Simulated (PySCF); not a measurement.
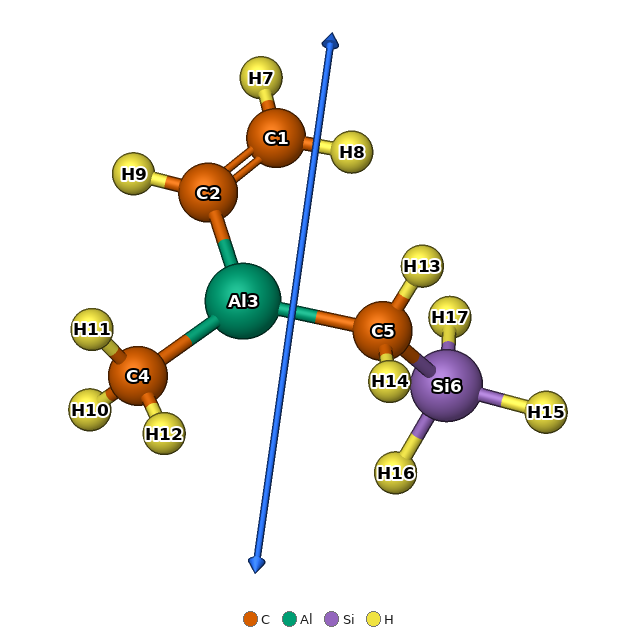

The double arrow shows the direction of the transition dipole to excited singlet state 3 (its length means nothing). The geometry was computed by an optimisation with GFN2-xTB. No frequency run is at hand to confirm it as a minimum. Properties computed with TDDFT B3LYP/def2-SVPD, vertical, gas phase, core orbitals frozen in the response (PySCF 2.14.0).

Where does the transition lie, and how strong is it?

5.84 eV (212 nm), oscillator strength 0.14, mainly HOMO−2 → LUMO (weight 0.93); transition dipole 2.49 D.

The geometry is semi-empirical. Around Al, Si such bond lengths and angles can be off by a tenth of an ångström or more and by several degrees, and values that hang on the shape move with them.

The TDDFT B3LYP/def2-SVPD run behind this (17 atoms in its input) needed 60 s of wall time on one thread of Arm Neoverse N1, with a peak memory of 0.86 GiB. The host was shared with other jobs, which can slow a run.
